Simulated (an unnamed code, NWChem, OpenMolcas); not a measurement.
Abstraction of F: SiF4 + C2H3F2 → SiF3 + C2H3F3

Gas-phase species: SiF4 (silicon tetrafluoride) `F[Si](F)(F)F`, singlet; C2H3F2 `[CH2]C(F)F`, doublet; SiF3 (trifluorosilyl) `F[Si](F)F`, doublet; C2H3F3 (1,1,2-trifluoroethane) `FCC(F)F`, singlet. A radical takes F: the energy is the difference in strength between the Si–F bond broken and the C–F bond made.

Shapes, held fixed at every level: PBE0-D4/def2-TZVP. Flexible molecules stand in one conformer, not always the lowest. Programs: unnamed code, NWChem 7.3.0, OpenMolcas 26.06. A level may come from different programs for different species; with the same settings they agree closely. The zero-point and thermal change to 298 K, harmonic and unscaled (PBE0-D4/def2-TZVP), is +9.2 kJ/mol.

```json
{"level": "HF/def2-SVP", "kind": "Hartree–Fock", "ΔH(298 K) (kJ/mol)": "+221.8", "less CCSD(T)/CBS estimate": "-6.4"}
{"level": "HF/def2-TZVPP", "kind": "Hartree–Fock", "ΔH(298 K) (kJ/mol)": "+249.0", "less CCSD(T)/CBS estimate": "+20.8"}
{"level": "SPW92/def2-TZVPP", "kind": "LDA", "ΔH(298 K) (kJ/mol)": "+181.8", "less CCSD(T)/CBS estimate": "-46.4"}
{"level": "PBE0-D4/def2-TZVPP", "kind": "global hybrid", "ΔH(298 K) (kJ/mol)": "+206.9", "less CCSD(T)/CBS estimate": "-21.3"}
{"level": "r2SCAN0-D4/def2-TZVPP", "kind": "global hybrid", "ΔH(298 K) (kJ/mol)": "+230.9", "less CCSD(T)/CBS estimate": "+2.7"}
{"level": "B2PLYP/def2-TZVPP", "kind": "double hybrid", "ΔH(298 K) (kJ/mol)": "+219.9", "less CCSD(T)/CBS estimate": "-8.3"}
{"level": "CCSD(T)/def2-SVP", "kind": "coupled cluster or CI", "ΔH(298 K) (kJ/mol)": "+198.6", "less CCSD(T)/CBS estimate": "-29.6"}
{"level": "CCSD(T)/CBS estimate", "kind": "coupled cluster or CI", "ΔH(298 K) (kJ/mol)": "+228.2", "less CCSD(T)/CBS estimate": "0.0"}
```

The highest level, CCSD(T)/CBS estimate, gives ΔH(298 K) = +228.2 kJ/mol; the levels span +181.8 to +249.0. The column of differences is taken from that level and isn't an error. No measured value is set beside it here. Open shells run unrestricted. The CBS estimate extrapolates MP2 from def2-TZVPP and def2-QZVPP and adds CCSD(T) − MP2 in the triple-zeta set, cores frozen.

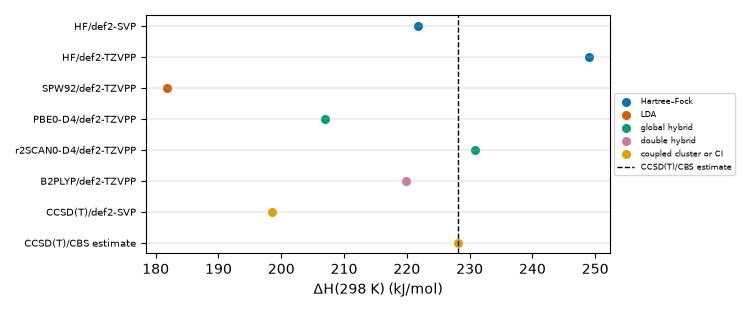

The values of the table, level by level.

Timing: PBE0-D4/def2-TZVPP single point in the unnamed code (4 runs), 0.9 to 2.5 s each on 2 to 4 threads; PBE0-D4/def2-TZVP vibrational analysis in the unnamed code (4 runs), 21 to 71 s each on 2 to 4 threads. The times give a sense of scale, and aren't a controlled comparison. Some hosts were shared, so the times are rough. The unnamed code was a development build.
